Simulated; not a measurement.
## Run report: CH$_{8}$OSi$_{2}$, molecular dynamics (part 1 of 3)

CH$_{8}$OSi$_{2}$, computed with RHF/6-31G*.

It belongs to a series of runs on one base structure; here: dynamics from the highest image of the converged band. Figures and captions count atoms from 1; the log counts them from 0 in places.

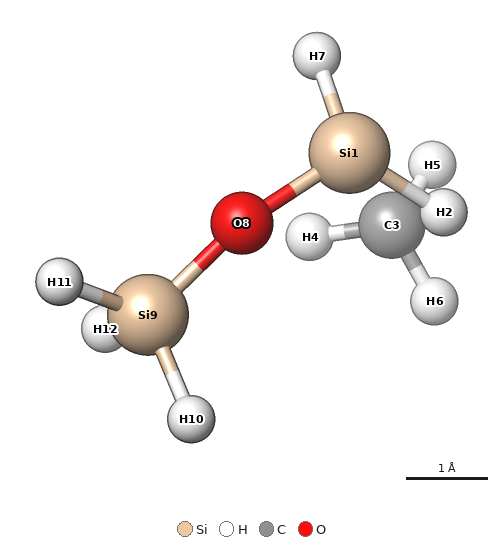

The structure as given in the input (ball-and-stick view, seen at a tilt; atoms are numbered from 1 in the order of the input).

The input
```yaml
crystal:
  periodic: [false, false, false]
  atoms:
    - { symbol: Si, position_ang: [-0.328396, 0.582161, 0.284679] }
    - { symbol: H, position_ang: [0.83817, 0.756786, 1.203425] }
    - { symbol: C, position_ang: [1.782112, -0.170501, 0.378541] }
    - { symbol: H, position_ang: [1.612265, -1.068137, -0.203383] }
    - { symbol: H, position_ang: [2.421646, 0.519273, -0.154878] }
    - { symbol: H, position_ang: [2.229677, -0.444386, 1.3254] }
    - { symbol: H, position_ang: [-0.065483, 0.901739, -1.124039] }
    - { symbol: O, position_ang: [-1.161413, -0.827306, 0.374865] }
    - { symbol: Si, position_ang: [-1.51814, -2.40368, 0.572778] }
    - { symbol: H, position_ang: [-1.458939, -2.767023, 2.000816] }
    - { symbol: H, position_ang: [-2.874729, -2.6638, 0.064135] }
    - { symbol: H, position_ang: [-0.559169, -3.250426, -0.164138] }
basis:
  gaussian: { orbitals: "6-31G*" }
hamiltonian:
  xc: hf
md:
  timestep: 0.5
  n_steps: 200
  ensemble: nve
  temperature: 300.0
  initial_velocities: maxwell_boltzmann
  seed: 4314
```

Run on 1 thread of Arm Neoverse V2, 24 GiB of memory available, shared host.

Run as:
```bash
dft run input.yaml --threads 1 --pin off --max-ram 2048MiB --backend cpu --events-out ev --progress --plain --runs-dir out
```

What the program printed
```
Engine: dft, aarch64-unknown-linux-gnu
Functional definition: HF
  exchange = exact_x
  correlation = 0
921 factors; integrals over basis functions are off by at most 7.2e-4 eV
mean field evaluation 1: about -18912.6466 eV, gradient 3.7e1 eV
mean field evaluation 2: about -18912.7294 eV, gradient 3.7e1 eV
mean field evaluation 4: about -18915.9051 eV, gradient 3.4e0 eV
mean field evaluation 8: about -18915.9569 eV, gradient 8.3e-2 eV
mean field -18915.95700346 eV, -695.1485981808 hartree, gradient 1.2e-5 eV, S^2 0.000000; 0 other end points of the search recorded, 0 dependent functions left out
the calculation of the forces begins
reference -18915.95700346 eV, -695.1485981808 hartree; 25, 25 occupied and 59, 59 virtual orbitals, 921 factors
md step     0: t =     0.00 fs  T =   300.0 K  F+E_penalty+E_count = -18915.95700346 eV  E_kin = 0.387780 eV  conserved = -18915.56922346 eV  (35 SCF iters)
these checks for a lower state are left out or cut short: starts, cluster_reference, orbital_swaps, neighbouring_geometries, increment
921 factors; integrals over basis functions are off by at most 7.1e-4 eV
mean field evaluation 16: about -18915.9520 eV, gradient 2.7e-4 eV
mean field -18915.95197014 eV, -695.1484132099 hartree, gradient 1.4e-5 eV, S^2 0.000000; 0 other end points of the search recorded, 0 dependent functions left out
the calculation of the forces begins
reference -18915.95197014 eV, -695.1484132099 hartree; 25, 25 occupied and 59, 59 virtual orbitals, 921 factors
md step     1: t =     0.50 fs  T =   296.2 K  F+E_penalty+E_count = -18915.95197014 eV  E_kin = 0.382890 eV  conserved = -18915.56907969 eV  (33 SCF iters)
[... from here on the SCF iterations and repeated set-up lines of each step are left out, up to the last step ...]
md step     2: t =     1.00 fs  T =   286.1 K  F+E_penalty+E_count = -18915.93856739 eV  E_kin = 0.369765 eV  conserved = -18915.56880208 eV  (26 SCF iters)
md step     3: t =     1.50 fs  T =   272.7 K  F+E_penalty+E_count = -18915.92101008 eV  E_kin = 0.352533 eV  conserved = -18915.56847729 eV  (27 SCF iters)
md step     4: t =     2.00 fs  T =   260.1 K  F+E_penalty+E_count = -18915.90434618 eV  E_kin = 0.336167 eV  conserved = -18915.56817946 eV  (27 SCF iters)
md step     5: t =     2.50 fs  T =   251.7 K  F+E_penalty+E_count = -18915.89325314 eV  E_kin = 0.325292 eV  conserved = -18915.56796151 eV  (27 SCF iters)
md step     6: t =     3.00 fs  T =   250.1 K  F+E_penalty+E_count = -18915.89118048 eV  E_kin = 0.323331 eV  conserved = -18915.56784969 eV  (26 SCF iters)
md step     7: t =     3.50 fs  T =   256.9 K  F+E_penalty+E_count = -18915.89991898 eV  E_kin = 0.332076 eV  conserved = -18915.56784335 eV  (28 SCF iters)
md step     8: t =     4.00 fs  T =   272.1 K  F+E_penalty+E_count = -18915.91962087 eV  E_kin = 0.351708 eV  conserved = -18915.56791312 eV  (27 SCF iters)
md step     9: t =     4.50 fs  T =   295.0 K  F+E_penalty+E_count = -18915.94929660 eV  E_kin = 0.381296 eV  conserved = -18915.56800037 eV  (34 SCF iters)
md step    10: t =     5.00 fs  T =   324.7 K  F+E_penalty+E_count = -18915.98778319 eV  E_kin = 0.419761 eV  conserved = -18915.56802256 eV  (33 SCF iters)
md step    11: t =     5.50 fs  T =   361.4 K  F+E_penalty+E_count = -18916.03506945 eV  E_kin = 0.467175 eV  conserved = -18915.56789425 eV  (33 SCF iters)
md step    12: t =     6.00 fs  T =   407.0 K  F+E_penalty+E_count = -18916.09363541 eV  E_kin = 0.526069 eV  conserved = -18915.56756634 eV  (32 SCF iters)
md step    13: t =     6.50 fs  T =   465.8 K  F+E_penalty+E_count = -18916.16919252 eV  E_kin = 0.602119 eV  conserved = -18915.56707401 eV  (32 SCF iters)
md step    14: t =     7.00 fs  T =   544.3 K  F+E_penalty+E_count = -18916.27012124 eV  E_kin = 0.703562 eV  conserved = -18915.56655945 eV  (33 SCF iters)
md step    15: t =     7.50 fs  T =   649.1 K  F+E_penalty+E_count = -18916.40531338 eV  E_kin = 0.839081 eV  conserved = -18915.56623232 eV  (32 SCF iters)
md step    16: t =     8.00 fs  T =   785.1 K  F+E_penalty+E_count = -18916.58105353 eV  E_kin = 1.014783 eV  conserved = -18915.56627005 eV  (32 SCF iters)
md step    17: t =     8.50 fs  T =   952.9 K  F+E_penalty+E_count = -18916.79839582 eV  E_kin = 1.231666 eV  conserved = -18915.56672936 eV  (32 SCF iters)
md step    18: t =     9.00 fs  T =  1148.7 K  F+E_penalty+E_count = -18917.05232381 eV  E_kin = 1.484789 eV  conserved = -18915.56753523 eV  (32 SCF iters)
md step    19: t =     9.50 fs  T =  1364.9 K  F+E_penalty+E_count = -18917.33284204 eV  E_kin = 1.764296 eV  conserved = -18915.56854558 eV  (32 SCF iters)
md step    20: t =    10.00 fs  T =  1591.7 K  F+E_penalty+E_count = -18917.62706709 eV  E_kin = 2.057446 eV  conserved = -18915.56962124 eV  (32 SCF iters)
md step    21: t =    10.50 fs  T =  1818.5 K  F+E_penalty+E_count = -18917.92126667 eV  E_kin = 2.350609 eV  conserved = -18915.57065772 eV  (32 SCF iters)
md step    22: t =    11.00 fs  T =  2035.3 K  F+E_penalty+E_count = -18918.20235740 eV  E_kin = 2.630775 eV  conserved = -18915.57158208 eV  (33 SCF iters)
md step    23: t =    11.50 fs  T =  2233.1 K  F+E_penalty+E_count = -18918.45888635 eV  E_kin = 2.886542 eV  conserved = -18915.57234455 eV  (31 SCF iters)
md step    24: t =    12.00 fs  T =  2405.0 K  F+E_penalty+E_count = -18918.68164054 eV  E_kin = 3.108725 eV  conserved = -18915.57291602 eV  (31 SCF iters)
md step    25: t =    12.50 fs  T =  2545.8 K  F+E_penalty+E_count = -18918.86394695 eV  E_kin = 3.290655 eV  conserved = -18915.57329221 eV  (31 SCF iters)
md step    26: t =    13.00 fs  T =  2652.1 K  F+E_penalty+E_count = -18919.00165005 eV  E_kin = 3.428158 eV  conserved = -18915.57349168 eV  (30 SCF iters)
md step    27: t =    13.50 fs  T =  2722.6 K  F+E_penalty+E_count = -18919.09279589 eV  E_kin = 3.519247 eV  conserved = -18915.57354895 eV  (29 SCF iters)
md step    28: t =    14.00 fs  T =  2756.9 K  F+E_penalty+E_count = -18919.13713313 eV  E_kin = 3.563631 eV  conserved = -18915.57350180 eV  (30 SCF iters)
md step    29: t =    14.50 fs  T =  2755.9 K  F+E_penalty+E_count = -18919.13562398 eV  E_kin = 3.562249 eV  conserved = -18915.57337529 eV  (30 SCF iters)
md step    30: t =    15.00 fs  T =  2720.9 K  F+E_penalty+E_count = -18919.09018519 eV  E_kin = 3.517015 eV  conserved = -18915.57317018 eV  (30 SCF iters)
md step    31: t =    15.50 fs  T =  2654.3 K  F+E_penalty+E_count = -18919.00381335 eV  E_kin = 3.430954 eV  conserved = -18915.57285967 eV  (30 SCF iters)
md step    32: t =    16.00 fs  T =  2559.7 K  F+E_penalty+E_count = -18918.88109800 eV  E_kin = 3.308693 eV  conserved = -18915.57240494 eV  (29 SCF iters)
md step    33: t =    16.50 fs  T =  2442.4 K  F+E_penalty+E_count = -18918.72885922 eV  E_kin = 3.157069 eV  conserved = -18915.57179035 eV  (30 SCF iters)
md step    34: t =    17.00 fs  T =  2309.5 K  F+E_penalty+E_count = -18918.55636327 eV  E_kin = 2.985297 eV  conserved = -18915.57106659 eV  (29 SCF iters)
md step    35: t =    17.50 fs  T =  2169.4 K  F+E_penalty+E_count = -18918.37449385 eV  E_kin = 2.804127 eV  conserved = -18915.57036704 eV  (29 SCF iters)
md step    36: t =    18.00 fs  T =  2029.9 K  F+E_penalty+E_count = -18918.19370205 eV  E_kin = 2.623843 eV  conserved = -18915.56985928 eV  (30 SCF iters)
md step    37: t =    18.50 fs  T =  1896.8 K  F+E_penalty+E_count = -18918.02149674 eV  E_kin = 2.451851 eV  conserved = -18915.56964531 eV  (29 SCF iters)
md step    38: t =    19.00 fs  T =  1772.6 K  F+E_penalty+E_count = -18917.86093964 eV  E_kin = 2.291251 eV  conserved = -18915.56968905 eV  (30 SCF iters)
md step    39: t =    19.50 fs  T =  1656.6 K  F+E_penalty+E_count = -18917.71119473 eV  E_kin = 2.141357 eV  conserved = -18915.56983745 eV  (29 SCF iters)
md step    40: t =    20.00 fs  T =  1547.2 K  F+E_penalty+E_count = -18917.56981434 eV  E_kin = 1.999894 eV  conserved = -18915.56992080 eV  (29 SCF iters)
md step    41: t =    20.50 fs  T =  1443.2 K  F+E_penalty+E_count = -18917.43534338 eV  E_kin = 1.865508 eV  conserved = -18915.56983586 eV  (30 SCF iters)
md step    42: t =    21.00 fs  T =  1345.7 K  F+E_penalty+E_count = -18917.30896142 eV  E_kin = 1.739392 eV  conserved = -18915.56956918 eV  (29 SCF iters)
md step    43: t =    21.50 fs  T =  1257.6 K  F+E_penalty+E_count = -18917.19477734 eV  E_kin = 1.625610 eV  conserved = -18915.56916700 eV  (31 SCF iters)
md step    44: t =    22.00 fs  T =  1184.0 K  F+E_penalty+E_count = -18917.09916437 eV  E_kin = 1.530466 eV  conserved = -18915.56869808 eV  (31 SCF iters)
md step    45: t =    22.50 fs  T =  1130.6 K  F+E_penalty+E_count = -18917.02969532 eV  E_kin = 1.461465 eV  conserved = -18915.56823046 eV  (35 SCF iters)
md step    46: t =    23.00 fs  T =  1103.4 K  F+E_penalty+E_count = -18916.99403795 eV  E_kin = 1.426208 eV  conserved = -18915.56783017 eV  (30 SCF iters)
md step    47: t =    23.50 fs  T =  1107.3 K  F+E_penalty+E_count = -18916.99888075 eV  E_kin = 1.431313 eV  conserved = -18915.56756795 eV  (30 SCF iters)
md step    48: t =    24.00 fs  T =  1146.0 K  F+E_penalty+E_count = -18917.04879664 eV  E_kin = 1.481262 eV  conserved = -18915.56753457 eV  (30 SCF iters)
md step    49: t =    24.50 fs  T =  1220.1 K  F+E_penalty+E_count = -18917.14489063 eV  E_kin = 1.577049 eV  conserved = -18915.56784174 eV  (30 SCF iters)
md step    50: t =    25.00 fs  T =  1326.5 K  F+E_penalty+E_count = -18917.28322856 eV  E_kin = 1.714622 eV  conserved = -18915.56860690 eV  (30 SCF iters)
md step    51: t =    25.50 fs  T =  1457.1 K  F+E_penalty+E_count = -18917.45335745 eV  E_kin = 1.883464 eV  conserved = -18915.56989333 eV  (30 SCF iters)
md step    52: t =    26.00 fs  T =  1598.5 K  F+E_penalty+E_count = -18917.63779935 eV  E_kin = 2.066190 eV  conserved = -18915.57160917 eV  (30 SCF iters)
md step    53: t =    26.50 fs  T =  1733.4 K  F+E_penalty+E_count = -18917.81396843 eV  E_kin = 2.240583 eV  conserved = -18915.57338503 eV  (30 SCF iters)
md step    54: t =    27.00 fs  T =  1845.6 K  F+E_penalty+E_count = -18917.96009253 eV  E_kin = 2.385574 eV  conserved = -18915.57451849 eV  (29 SCF iters)
md step    55: t =    27.50 fs  T =  1927.4 K  F+E_penalty+E_count = -18918.06547333 eV  E_kin = 2.491299 eV  conserved = -18915.57417439 eV  (29 SCF iters)
md step    56: t =    28.00 fs  T =  1987.9 K  F+E_penalty+E_count = -18918.14159278 eV  E_kin = 2.569567 eV  conserved = -18915.57202549 eV  (29 SCF iters)
md step    57: t =    28.50 fs  T =  2054.4 K  F+E_penalty+E_count = -18918.22467374 eV  E_kin = 2.655571 eV  conserved = -18915.56910241 eV  (29 SCF iters)
md step    58: t =    29.00 fs  T =  2159.3 K  F+E_penalty+E_count = -18918.35885850 eV  E_kin = 2.791140 eV  conserved = -18915.56771827 eV  (29 SCF iters)
md step    59: t =    29.50 fs  T =  2316.0 K  F+E_penalty+E_count = -18918.56319305 eV  E_kin = 2.993605 eV  conserved = -18915.56958832 eV  (29 SCF iters)
md step    60: t =    30.00 fs  T =  2502.7 K  F+E_penalty+E_count = -18918.80880903 eV  E_kin = 3.234925 eV  conserved = -18915.57388357 eV  (29 SCF iters)
md step    61: t =    30.50 fs  T =  2671.6 K  F+E_penalty+E_count = -18919.03128575 eV  E_kin = 3.453322 eV  conserved = -18915.57796398 eV  (30 SCF iters)
md step    62: t =    31.00 fs  T =  2775.8 K  F+E_penalty+E_count = -18919.16783543 eV  E_kin = 3.587984 eV  conserved = -18915.57985146 eV  (29 SCF iters)
md step    63: t =    31.50 fs  T =  2790.4 K  F+E_penalty+E_count = -18919.18623261 eV  E_kin = 3.606874 eV  conserved = -18915.57935903 eV  (29 SCF iters)
md step    64: t =    32.00 fs  T =  2716.8 K  F+E_penalty+E_count = -18919.08908153 eV  E_kin = 3.511681 eV  conserved = -18915.57740065 eV  (29 SCF iters)
md step    65: t =    32.50 fs  T =  2573.6 K  F+E_penalty+E_count = -18918.90166360 eV  E_kin = 3.326674 eV  conserved = -18915.57498956 eV  (29 SCF iters)
md step    66: t =    33.00 fs  T =  2386.3 K  F+E_penalty+E_count = -18918.65730647 eV  E_kin = 3.084523 eV  conserved = -18915.57278301 eV  (29 SCF iters)
md step    67: t =    33.50 fs  T =  2178.8 K  F+E_penalty+E_count = -18918.38737938 eV  E_kin = 2.816311 eV  conserved = -18915.57106837 eV  (29 SCF iters)
md step    68: t =    34.00 fs  T =  1970.2 K  F+E_penalty+E_count = -18918.11660051 eV  E_kin = 2.546702 eV  conserved = -18915.56989872 eV  (29 SCF iters)
md step    69: t =    34.50 fs  T =  1773.7 K  F+E_penalty+E_count = -18917.86192999 eV  E_kin = 2.292723 eV  conserved = -18915.56920678 eV  (31 SCF iters)
md step    70: t =    35.00 fs  T =  1597.2 K  F+E_penalty+E_count = -18917.63337680 eV  E_kin = 2.064502 eV  conserved = -18915.56887454 eV  (29 SCF iters)
md step    71: t =    35.50 fs  T =  1444.3 K  F+E_penalty+E_count = -18917.43569100 eV  E_kin = 1.866927 eV  conserved = -18915.56876428 eV  (29 SCF iters)
md step    72: t =    36.00 fs  T =  1316.5 K  F+E_penalty+E_count = -18917.27043674 eV  E_kin = 1.701702 eV  conserved = -18915.56873463 eV  (29 SCF iters)
md step    73: t =    36.50 fs  T =  1214.2 K  F+E_penalty+E_count = -18917.13812245 eV  E_kin = 1.569451 eV  conserved = -18915.56867157 eV  (29 SCF iters)
md step    74: t =    37.00 fs  T =  1138.3 K  F+E_penalty+E_count = -18917.03991518 eV  E_kin = 1.471386 eV  conserved = -18915.56852928 eV  (29 SCF iters)
md step    75: t =    37.50 fs  T =  1090.7 K  F+E_penalty+E_count = -18916.97827669 eV  E_kin = 1.409903 eV  conserved = -18915.56837408 eV  (29 SCF iters)
md step    76: t =    38.00 fs  T =  1073.5 K  F+E_penalty+E_count = -18916.95593222 eV  E_kin = 1.387555 eV  conserved = -18915.56837695 eV  (29 SCF iters)
md step    77: t =    38.50 fs  T =  1086.7 K  F+E_penalty+E_count = -18916.97335845 eV  E_kin = 1.404636 eV  conserved = -18915.56872195 eV  (30 SCF iters)
md step    78: t =    39.00 fs  T =  1127.0 K  F+E_penalty+E_count = -18917.02619109 eV  E_kin = 1.456727 eV  conserved = -18915.56946437 eV  (30 SCF iters)
md step    79: t =    39.50 fs  T =  1186.9 K  F+E_penalty+E_count = -18917.10463118 eV  E_kin = 1.534196 eV  conserved = -18915.57043468 eV  (29 SCF iters)
md step    80: t =    40.00 fs  T =  1257.1 K  F+E_penalty+E_count = -18917.19619156 eV  E_kin = 1.624921 eV  conserved = -18915.57127046 eV  (29 SCF iters)
md step    81: t =    40.50 fs  T =  1330.4 K  F+E_penalty+E_count = -18917.29121233 eV  E_kin = 1.719630 eV  conserved = -18915.57158238 eV  (29 SCF iters)
md step    82: t =    41.00 fs  T =  1405.9 K  F+E_penalty+E_count = -18917.38847620 eV  E_kin = 1.817228 eV  conserved = -18915.57124865 eV  (29 SCF iters)
md step    83: t =    41.50 fs  T =  1489.8 K  F+E_penalty+E_count = -18917.49650058 eV  E_kin = 1.925760 eV  conserved = -18915.57074107 eV  (29 SCF iters)
md step    84: t =    42.00 fs  T =  1589.7 K  F+E_penalty+E_count = -18917.62604933 eV  E_kin = 2.054883 eV  conserved = -18915.57116667 eV  (29 SCF iters)
md step    85: t =    42.50 fs  T =  1702.5 K  F+E_penalty+E_count = -18917.77417280 eV  E_kin = 2.200592 eV  conserved = -18915.57358110 eV  (29 SCF iters)
md step    86: t =    43.00 fs  T =  1804.5 K  F+E_penalty+E_count = -18917.91029477 eV  E_kin = 2.332551 eV  conserved = -18915.57774398 eV  (29 SCF iters)
md step    87: t =    43.50 fs  T =  1857.1 K  F+E_penalty+E_count = -18917.98179027 eV  E_kin = 2.400429 eV  conserved = -18915.58136111 eV  (28 SCF iters)
md step    88: t =    44.00 fs  T =  1831.6 K  F+E_penalty+E_count = -18917.94847592 eV  E_kin = 2.367554 eV  conserved = -18915.58092145 eV  (28 SCF iters)
md step    89: t =    44.50 fs  T =  1746.2 K  F+E_penalty+E_count = -18917.83168065 eV  E_kin = 2.257089 eV  conserved = -18915.57459184 eV  (28 SCF iters)
md step    90: t =    45.00 fs  T =  1677.9 K  F+E_penalty+E_count = -18917.73472785 eV  E_kin = 2.168887 eV  conserved = -18915.56584101 eV  (29 SCF iters)
md step    91: t =    45.50 fs  T =  1721.6 K  F+E_penalty+E_count = -18917.78766664 eV  E_kin = 2.225276 eV  conserved = -18915.56239071 eV  (31 SCF iters)
md step    92: t =    46.00 fs  T =  1911.6 K  F+E_penalty+E_count = -18918.03868731 eV  E_kin = 2.470890 eV  conserved = -18915.56779740 eV  (29 SCF iters)
md step    93: t =    46.50 fs  T =  2188.7 K  F+E_penalty+E_count = -18918.40597374 eV  E_kin = 2.829059 eV  conserved = -18915.57691497 eV  (29 SCF iters)
md step    94: t =    47.00 fs  T =  2448.5 K  F+E_penalty+E_count = -18918.74777768 eV  E_kin = 3.164934 eV  conserved = -18915.58284318 eV  (29 SCF iters)
md step    95: t =    47.50 fs  T =  2613.3 K  F+E_penalty+E_count = -18918.96146787 eV  E_kin = 3.377893 eV  conserved = -18915.58357462 eV  (29 SCF iters)
md step    96: t =    48.00 fs  T =  2659.9 K  F+E_penalty+E_count = -18919.01907560 eV  E_kin = 3.438136 eV  conserved = -18915.58093991 eV  (29 SCF iters)
md step    97: t =    48.50 fs  T =  2606.2 K  F+E_penalty+E_count = -18918.94599637 eV  E_kin = 3.368713 eV  conserved = -18915.57728338 eV  (29 SCF iters)
md step    98: t =    49.00 fs  T =  2486.2 K  F+E_penalty+E_count = -18918.78770528 eV  E_kin = 3.213688 eV  conserved = -18915.57401759 eV  (28 SCF iters)
md step    99: t =    49.50 fs  T =  2333.4 K  F+E_penalty+E_count = -18918.58777156 eV  E_kin = 3.016120 eV  conserved = -18915.57165167 eV  (29 SCF iters)
md step   100: t =    50.00 fs  T =  2172.9 K  F+E_penalty+E_count = -18918.37888472 eV  E_kin = 2.808722 eV  conserved = -18915.57016312 eV  (30 SCF iters)
md step   101: t =    50.50 fs  T =  2021.3 K  F+E_penalty+E_count = -18918.18209856 eV  E_kin = 2.612791 eV  conserved = -18915.56930718 eV  (29 SCF iters)
md step   102: t =    51.00 fs  T =  1888.4 K  F+E_penalty+E_count = -18918.00975987 eV  E_kin = 2.440935 eV  conserved = -18915.56882499 eV  (29 SCF iters)
md step   103: t =    51.50 fs  T =  1779.7 K  F+E_penalty+E_count = -18917.86895228 eV  E_kin = 2.300396 eV  conserved = -18915.56855601 eV  (29 SCF iters)
md step   104: t =    52.00 fs  T =  1698.3 K  F+E_penalty+E_count = -18917.76372164 eV  E_kin = 2.195275 eV  conserved = -18915.56844665 eV  (29 SCF iters)
md step   105: t =    52.50 fs  T =  1645.8 K  F+E_penalty+E_count = -18917.69582589 eV  E_kin = 2.127325 eV  conserved = -18915.56850085 eV  (30 SCF iters)
```

Time and hardware: the run behind this (12 atoms in its input) took 5.5 min (wall time) on one thread of Arm Neoverse V2. The machine was shared, and the program was a development build.
